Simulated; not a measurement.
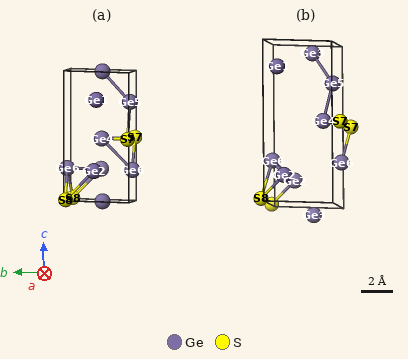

The structure of solid Ge3S (built on the Cu3Au (L1_2)_221 type) (coarse preliminary run) before (left) and after (right) a relaxation, at one scale.

The picture is a ball-and-stick view of the cell of the calculation, seen from a free direction.

Theory: DFT r2SCAN, scalar-relativistic, plane waves, PAW.

Input file:
```yaml
crystal:
  lattice:
    - [-4.2524161208, 0.0097730356, -0.0149969182]
    - [-0.0149969182, -0.0556333509, -4.358795373]
    - [0.0195460712, -8.630712549, -0.1112667019]
  atoms:
    - { symbol: Ge, position: [1.0113304729, 0.5001672172, 0.7841862553] }
    - { symbol: Ge, position: [-0.0061927263, 0.5370636307, 0.2360242658] }
    - { symbol: Ge, position: [0.5033219373, 0.460474046, 0.9955792188] }
    - { symbol: Ge, position: [0.5123364081, 0.4726585791, 0.4781630539] }
    - { symbol: Ge, position: [0.4572928319, 1.0340301143, 0.7678576953] }
    - { symbol: Ge, position: [0.5242828556, 1.0041363201, 0.2432152802] }
    - { symbol: S, position: [0.9959829708, 1.0200259618, 0.48709768] }
    - { symbol: S, position: [0.0016452497, 0.9714441307, 1.0078765506] }
basis:
  ecutwfc: 500
kpoints:
  mp_grid: { grid: [6, 6, 4] }
hamiltonian:
  xc: r2scan
scf:
  occupations: { method: gaussian, width: 0.1 }
output:
  forces: true
  stress: true
  eigenvalues: true
relax:
  adjacent_minimum: "off"
  f_tol: 0.015
  max_steps: 120
  cell: { stress_tol: 0.15 }
```

Command:
```bash
dft run input.yaml --threads 1 --pin off --max-ram 2560MiB --backend cpu --events-out ev --progress --plain --runs-dir out
```

Q: What changed between the two?

A: The run was cut off at its time limit before the relaxation converged, so the last structure is only a point on the way. The largest move relative to the cell is that of Ge4, 1.49 Å roughly along [−2 −3 0]. By element the largest moves are Ge 1.49 Å, S 1.12 Å. The volume changes by +18.5 %, with a 4.252 → 3.956 Å (−7.0 %), b 4.359 → 4.582 Å (+5.1 %), c 8.631 → 10.829 Å (+25.5 %), α 88.5° → 88.3°, β 90.3° → 103.3°, γ 89.6° → 97.4°. Among the contacts that change: Ge6–S8 2.884 → 3.961 Å, Ge2–S7 3.060 → 3.929 Å, Ge1–Ge5 3.300 → 2.492 Å, Ge3–S8 2.995 → 2.326 Å. New bonds form: Ge4–Ge5 (3.12 → 2.57 Å). Among the angles between lasting bonds that change: Ge6–Ge2–S8 62.7° → 104.8°, Ge1–Ge3–Ge5 68.1° → 96.4°. The space group stays P1 (No. 1). The energy falls by 378 meV per atom in 14 geometry steps. Largest force component: 0.53 eV/Å at the start, 0.74 eV/Å at the end. The pressure goes from −1.50 to 0.29 GPa. The run took 15 min on 1 thread of Intel(R) Xeon(R) 6975P-C (Granite Rapids), on a shared host, peak memory 1.1 GiB.
